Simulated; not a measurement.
Energy and gradient calculation, with input and output: C8H14O2

C8H14O2, SMILES C=C(C)C(=O)OC(C)(C)C, computed with B3LYP/6-31G*, RKS.

The geometry comes from this level: PBE0-D4/def2-TZVP. Figures and captions count atoms from 1; the log counts them from 0 in places.

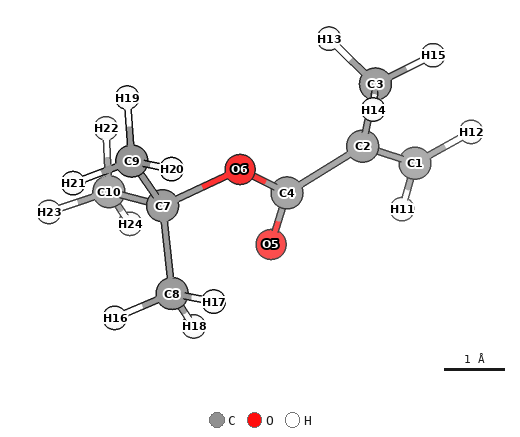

*The structure (ball-and-stick view, seen at a tilt; atoms are numbered from 1 in the order of the input).*

Bond lengths as drawn: C–C 1.33 to 1.52 Å, C–H 1.08 to 1.09 Å and C–O 1.21 to 1.46 Å.

**Summary**

- outcome: converged
- total energy: −463.735575 hartree
- basis functions: 178
- largest force: 1.125 eV/Å
- SCF solution under orbital rotations: stable
- HOMO: −7.08 eV
- LUMO: −0.82 eV
- dipole moment: 1.85 D
- hardware: 1 thread of Arm Neoverse V1, 24 GiB of memory available, shared host
- wall time: 79 s
- peak memory: 1.2 GiB

**The input**
```yaml
basis:
  gaussian: {orbitals: "6-31G*"}
crystal:
  periodic: [false, false, false]
  atoms:
    - symbol: C
      position_ang: [-0.038880, -2.538580, -2.365320]
    - symbol: C
      position_ang: [0.484400, -1.786470, -1.402010]
    - symbol: C
      position_ang: [1.866940, -1.964460, -0.865400]
    - symbol: C
      position_ang: [-0.382640, -0.704940, -0.839510]
    - symbol: O
      position_ang: [-1.511260, -0.482300, -1.198660]
    - symbol: O
      position_ang: [0.268320, -0.027810, 0.109410]
    - symbol: C
      position_ang: [-0.356630, 1.081930, 0.817110]
    - symbol: C
      position_ang: [-1.572460, 0.593840, 1.586290]
    - symbol: C
      position_ang: [0.733350, 1.530040, 1.773310]
    - symbol: C
      position_ang: [-0.701940, 2.195820, -0.156620]
    - symbol: H
      position_ang: [-1.049520, -2.357120, -2.709920]
    - symbol: H
      position_ang: [0.527630, -3.341520, -2.822690]
    - symbol: H
      position_ang: [2.460110, -1.056270, -0.995810]
    - symbol: H
      position_ang: [1.849430, -2.171940, 0.207160]
    - symbol: H
      position_ang: [2.371310, -2.787650, -1.372700]
    - symbol: H
      position_ang: [-1.947230, 1.403410, 2.216610]
    - symbol: H
      position_ang: [-1.300030, -0.241860, 2.234850]
    - symbol: H
      position_ang: [-2.366730, 0.277000, 0.913270]
    - symbol: H
      position_ang: [1.622650, 1.842940, 1.222840]
    - symbol: H
      position_ang: [1.011150, 0.717460, 2.447340]
    - symbol: H
      position_ang: [0.381390, 2.372330, 2.371720]
    - symbol: H
      position_ang: [0.181250, 2.483910, -0.731290]
    - symbol: H
      position_ang: [-1.041260, 3.069930, 0.403680]
    - symbol: H
      position_ang: [-1.489370, 1.892290, -0.843650]
hamiltonian: {xc: {name: B3LYP}}
accuracy: high
output: {forces: true, orbitals: {seedname: orbitals}}
```

Command:
```bash
dft run molecule.yaml --threads 1 --pin off --max-ram 3480MiB --events-out events.jsonl --progress --plain --runs-dir runs
```

**Output**
```
Functional definition: B3LYP
  name "B3LYP"
  parameter a0 = 0.2
  parameter ax = 0.72
  parameter ac = 0.81
  exchange = (1 - a0 - ax)*slater_x + ax*b88_x + a0*exact_x
  correlation = (1 - ac)*vwn_rpa_c + ac*lyp_c
4418 factors; integrals over basis functions are off by at most 1.2e-8 eV
mean field evaluation 1: about -12603.6663 eV, gradient 8.3e1 eV
mean field evaluation 2: about -12596.0212 eV, gradient 1.0e2 eV
mean field evaluation 4: about -12618.4724 eV, gradient 5.5e0 eV
mean field evaluation 8: about -12618.8845 eV, gradient 1.1e0 eV
mean field evaluation 16: about -12618.8878 eV, gradient 2.0e-4 eV
mean field -12618.88780502 eV, -463.7355734453 hartree, gradient 8.5e-8 eV, S^2 0.000000; 0 other end points of the search recorded, 0 dependent functions left out
the calculation of the forces begins
reference -12618.88785487 eV, -463.7355752771 hartree; 39, 39 occupied and 139, 139 virtual orbitals, 4418 factors
Total energy: -12618.88785487 eV, -463.7355752771 hartree
Atom 0 at    -0.038880    -2.538580    -2.365320 Å, force    -0.171268    -0.234959    -0.304169 eV/Å
Atom 1 at     0.484400    -1.786470    -1.402010 Å, force    -0.006023     0.140715     0.126452 eV/Å
Atom 2 at     1.866940    -1.964460    -0.865400 Å, force     0.199866    -0.031293     0.071968 eV/Å
Atom 3 at    -0.382640    -0.704940    -0.839510 Å, force     0.576970    -0.382726    -0.060574 eV/Å
Atom 4 at    -1.511260    -0.482300    -1.198660 Å, force    -1.050047     0.177849    -0.363325 eV/Å
Atom 5 at     0.268320    -0.027810     0.109410 Å, force     0.446878     0.042847     0.262041 eV/Å
Atom 6 at    -0.356630     1.081930     0.817110 Å, force    -0.035504     0.083173     0.059514 eV/Å
Atom 7 at    -1.572460     0.593840     1.586290 Å, force    -0.225499    -0.069875     0.123641 eV/Å
Atom 8 at     0.733350     1.530040     1.773310 Å, force     0.181854     0.071636     0.156907 eV/Å
Atom 9 at    -0.701940     2.195820    -0.156620 Å, force    -0.081582     0.193864    -0.163505 eV/Å
Atom 10 at    -1.049520    -2.357120    -2.709920 Å, force    -0.060693    -0.032512    -0.060681 eV/Å
Atom 11 at     0.527630    -3.341520    -2.822690 Å, force     0.006878    -0.080122    -0.070564 eV/Å
Atom 12 at     2.460110    -1.056270    -0.995810 Å, force     0.095725     0.080624    -0.005516 eV/Å
Atom 13 at     1.849430    -2.171940     0.207160 Å, force     0.034236    -0.032006     0.116307 eV/Å
Atom 14 at     2.371310    -2.787650    -1.372700 Å, force     0.092861    -0.088669    -0.034926 eV/Å
Atom 15 at    -1.947230     1.403410     2.216610 Å, force    -0.071818     0.068735     0.085492 eV/Å
Atom 16 at    -1.300030    -0.241860     2.234850 Å, force     0.003884    -0.092778     0.076645 eV/Å
Atom 17 at    -2.366730     0.277000     0.913270 Å, force    -0.076034    -0.038386    -0.033563 eV/Å
Atom 18 at     1.622650     1.842940     1.222840 Å, force     0.111644     0.034401    -0.029606 eV/Å
Atom 19 at     1.011150     0.717460     2.447340 Å, force     0.055876    -0.068309     0.082120 eV/Å
Atom 20 at     0.381390     2.372330     2.371720 Å, force    -0.006932     0.093691     0.082691 eV/Å
Atom 21 at     0.181250     2.483910    -0.731290 Å, force     0.079932     0.047628    -0.075993 eV/Å
Atom 22 at    -1.041260     3.069930     0.403680 Å, force    -0.044054     0.119984     0.030063 eV/Å
Atom 23 at    -1.489370     1.892290    -0.843650 Å, force    -0.057149    -0.003512    -0.071418 eV/Å
Dipole moment:     0.315758     0.059569     0.212084 e Å
```

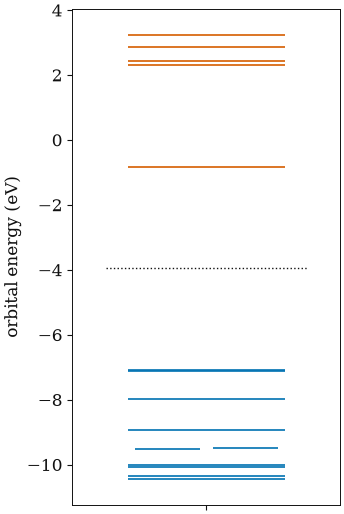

*Orbital energies near the frontier; the dotted line parts filled from empty levels, and levels within 0.02 eV of each other stand side by side.*

Highest filled −7.08 eV, lowest empty −0.82 eV, 6.26 eV apart.

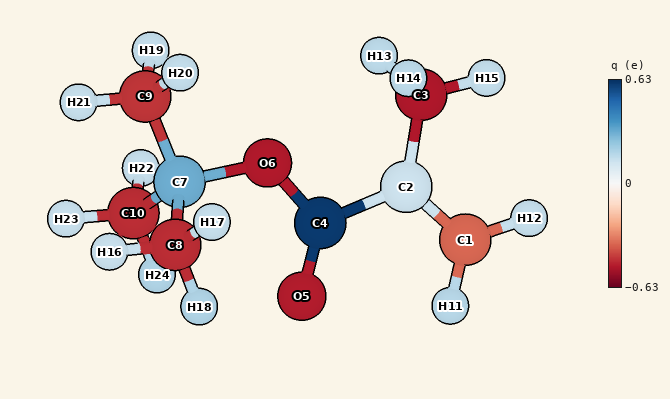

*Mulliken charges, as the colour of each atom (ball-and-stick view, seen at a tilt; atoms are numbered from 1 in the order of the input; Mulliken charges depend strongly on the basis).*

By element: C −0.50 to +0.60, O −0.50 and H +0.14 to +0.19 e.
